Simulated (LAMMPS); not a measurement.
# How 65SiO₂–25Li₂O–10Al₂O₃ (mol %) glass is made in a simulation

128 atoms are held at 4000 K as a melt and then, over the shaded 37 ps, cooled to 300 K at 100 K/ps at fixed volume, with the pair potential of Pedone and co-workers (2006) in LAMMPS; after 10 ps more at zero pressure the cell has 2.47 g/cm³. Dots are single snapshots, and so few atoms make the temperature jump about.

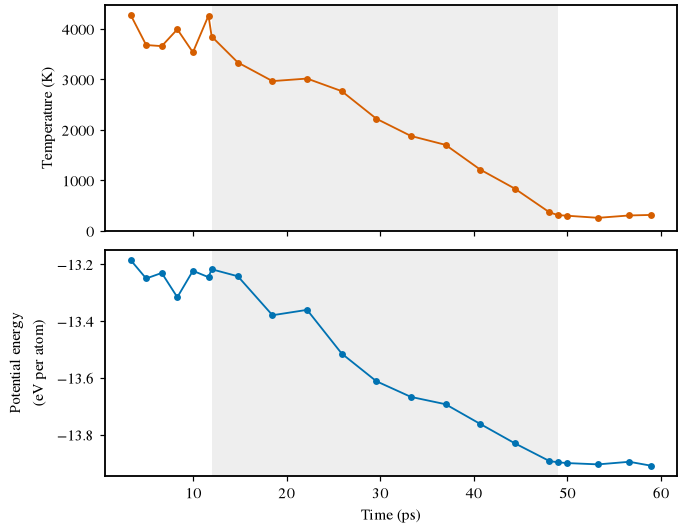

From the melt to the end the potential energy falls by 0.66 eV per atom. Atoms that swing about fixed places lose 3/2 k_B of it for each kelvin, 0.46 eV from the mean 3832 K of the melt to 295 K; the other 0.20 eV goes with the change of structure, and with the wider swings of a melt. 100 K/ps is 1 × 10¹⁴ K/s, far faster than a real melt is cooled.

Measured cost: 67 s on 1 thread of Intel Xeon at 2.80GHz (Skylake/Cascade Lake), shared host (LAMMPS, preparing the cell, Li10Al4Si13O37, 128 atoms).
